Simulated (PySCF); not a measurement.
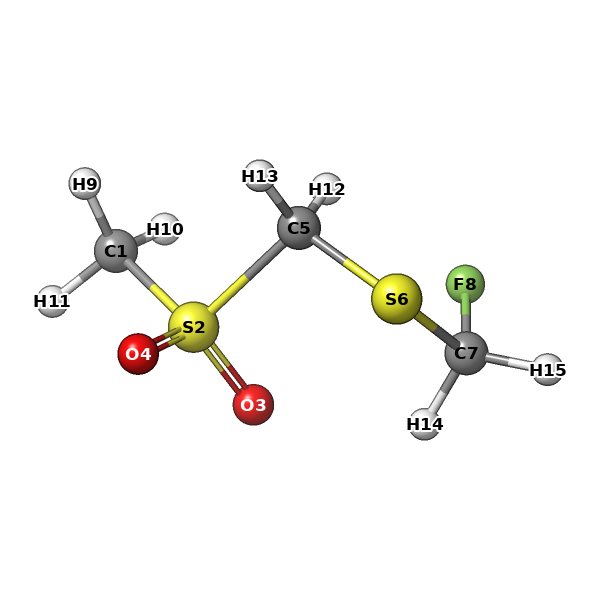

The species has charge +1 and is a spin doublet. Computed geometry: GFN2-xTB optimisation. No frequency run is at hand to confirm it as a minimum. Computed with UKS B3LYP, pcH-1 on C F H O S, non-relativistic (PySCF 2.14.0). Fermi-contact and spin-dipolar terms alone, no spin-orbit part.

> Which nucleus has the largest dipolar (anisotropic) hyperfine coupling?

33S at S6: principal values −65.8, −62.1, 127.9 MHz.

List the isotropic and dipolar parts for the nuclei with the largest dipolar parts, one of each equivalent set.

| atom | isotope | a_iso (MHz) | dipolar part (MHz) |
| --- | --- | --- | --- |
| S6 | 33S | 24.7 | −65.8, −62.1, 127.9 |
| F8 | 19F | −1.4 | −21.1, −17.4, 38.5 |
| O4 | 17O | −2.5 | −30.2, 14.5, 15.7 |
| O3 | 17O | −2.6 | −25.3, 12.3, 13.0 |
| C5 | 13C | −15.1 | −10.6, −9.0, 19.5 |
| S2 | 33S | 0.5 | −5.5, −4.9, 10.4 |
| C1 | 13C | 14.7 | −4.8, −4.6, 9.5 |
| H12 | 1H | 60.5 | −4.3, −4.0, 8.3 |

Time and hardware: the PySCF run behind this (15 atoms in its input) took 1.8 min of wall time on one thread of Arm Neoverse V1, with a peak memory of 1 GiB. The host was shared with other jobs, which can slow a run.
